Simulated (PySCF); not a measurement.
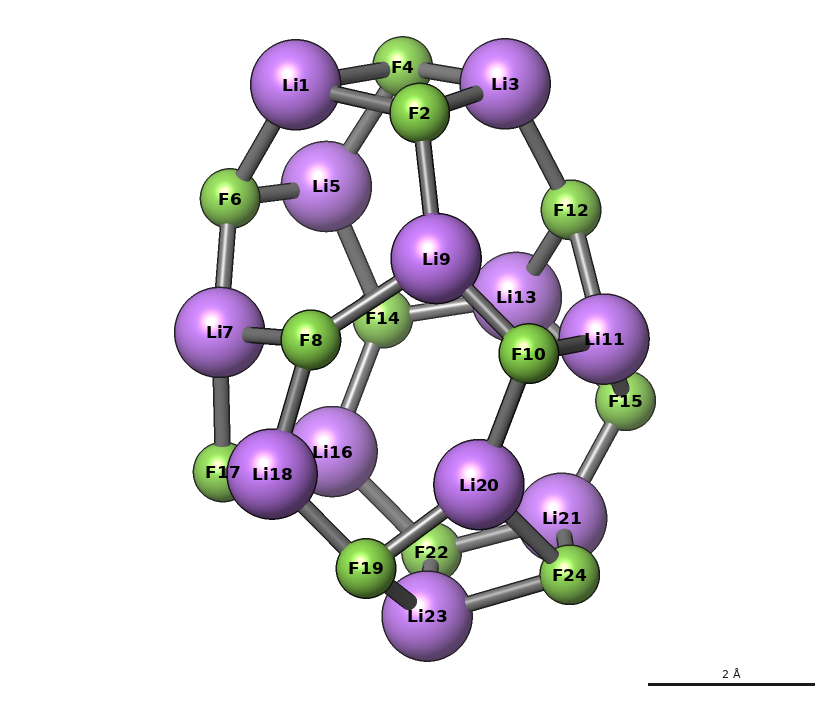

Atoms carry their numbers in the input. Geometry: a frame of a GFN2-xTB molecular-dynamics simulation, not a minimum.

List the bonds and their lengths. The first entries will do.

```json
{"bond": "Li1–F2", "length (Å)": "1.762"}
{"bond": "Li1–F4", "length (Å)": "2.023"}
{"bond": "Li1–F6", "length (Å)": "1.800"}
{"bond": "F2–Li3", "length (Å)": "1.648"}
{"bond": "F2–Li9", "length (Å)": "1.785"}
{"bond": "Li3–F4", "length (Å)": "1.716"}
{"bond": "Li3–F12", "length (Å)": "1.845"}
{"bond": "F4–Li5", "length (Å)": "1.770"}
{"bond": "Li5–F6", "length (Å)": "1.621"}
{"bond": "Li5–F14", "length (Å)": "1.814"}
{"bond": "F6–Li7", "length (Å)": "1.709"}
{"bond": "Li7–F8", "length (Å)": "1.727"}
{"bond": "Li7–F17", "length (Å)": "1.785"}
{"bond": "F8–Li9", "length (Å)": "1.805"}
{"bond": "F8–Li18", "length (Å)": "1.689"}
{"bond": "Li9–F10", "length (Å)": "1.620"}
{"bond": "F10–Li11", "length (Å)": "1.959"}
{"bond": "F10–Li20", "length (Å)": "1.760"}
{"bond": "Li11–F12", "length (Å)": "1.740"}
{"bond": "Li11–F15", "length (Å)": "1.839"}
{"bond": "F12–Li13", "length (Å)": "1.707"}
{"bond": "Li13–F14", "length (Å)": "1.661"}
{"bond": "Li13–F15", "length (Å)": "1.823"}
{"bond": "F14–Li16", "length (Å)": "1.761"}
```

The run behind this (24 atoms in its input) took 32 s of wall time on one thread of Intel Xeon Platinum 8488C, with a peak memory of 0.62 GiB. The host was shared, so the time is rough.
